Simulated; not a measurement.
SO3 (charge +1): single-point calculation

- system: SO3 (sulfur trioxide), charge +1, multiplicity 2
- method: HF/3-21G, UHF

The geometry was optimised with HF/3-21G.

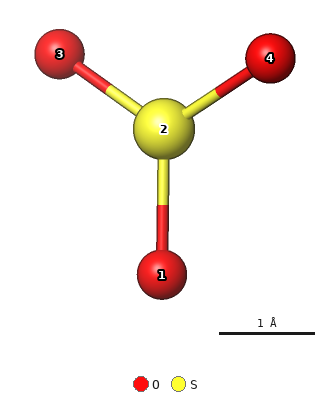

**Figure 1.** The input geometry (ball-and-stick view, seen at a tilt; atoms are numbered from 1 in the order of the input).

The input
```yaml
basis:
  gaussian:
    orbitals: 3-21G.json
crystal:
  periodic: [false, false, false]
  atoms:
    - {symbol: O, position_ang: [-1.210695, -0.739011, 0.579367]}
    - {symbol: S, position_ang: [0.000004, -0.000031, -0.000037]}
    - {symbol: O, position_ang: [1.412950, -0.353710, 0.475450]}
    - {symbol: O, position_ang: [-0.202260, 1.092753, -1.054790]}
total_charge: 1
magnetization:
  spin_polarized: true
  initial_magnetization: 1
hamiltonian:
  xc: hf
```

Hardware: 1 thread of Arm Neoverse V2, 24 GiB of memory available, shared host.

Command:
```bash
dft run molecule.yaml --threads 1 --pin off --max-ram 3480MiB --events-out events.jsonl --progress --plain --runs-dir runs
```

Log
```
Functional definition: HF
  name "HF"
  exchange = exact_x
  correlation = 0
392 factors; integrals over basis functions are off by at most 9.6e-5 eV
mean field evaluation 1: about -16812.9763 eV, gradient 3.6e1 eV
mean field evaluation 2: about -16813.0916 eV, gradient 3.6e1 eV
mean field evaluation 4: about -16819.2495 eV, gradient 2.3e0 eV
mean field evaluation 8: about -16819.3471 eV, gradient 5.8e-1 eV
mean field evaluation 16: about -16820.3586 eV, gradient 3.6e0 eV
mean field evaluation 32: about -16823.4396 eV, gradient 1.6e-1 eV
mean field evaluation 64: about -16823.4407 eV, gradient 9.2e-2 eV
mean field evaluation 96: about -16820.2435 eV, gradient 1.6e1 eV
mean field evaluation 128: about -16823.3991 eV, gradient 6.3e-1 eV
mean field evaluation 160: about -16823.2951 eV, gradient 2.1e0 eV
mean field evaluation 192: about -16816.8571 eV, gradient 3.3e1 eV
mean field evaluation 224: about -16819.3492 eV, gradient 1.8e-3 eV
mean field -16823.44100057 eV, -618.2500534331 hartree, gradient 2.7e-5 eV, S^2 1.645543; 5 other end points of the search recorded, 0 dependent functions left out
reference -16823.44100057 eV, -618.2500534331 hartree; 20, 19 occupied and 20, 21 virtual orbitals, 392 factors
Total energy: -16823.44100057 eV, -618.2500534331 hartree
```

Key numbers

- outcome: converged
- total energy: −618.250053 hartree
- basis functions: 40
- ⟨S²⟩: 1.646
- SCF solution under orbital rotations: stable
- wall time: 1.3 s
- peak memory: 0.081 GiB

Remarks

⟨S²⟩ is 1.65 against 0.75 for a pure state: the solution is spin-contaminated.
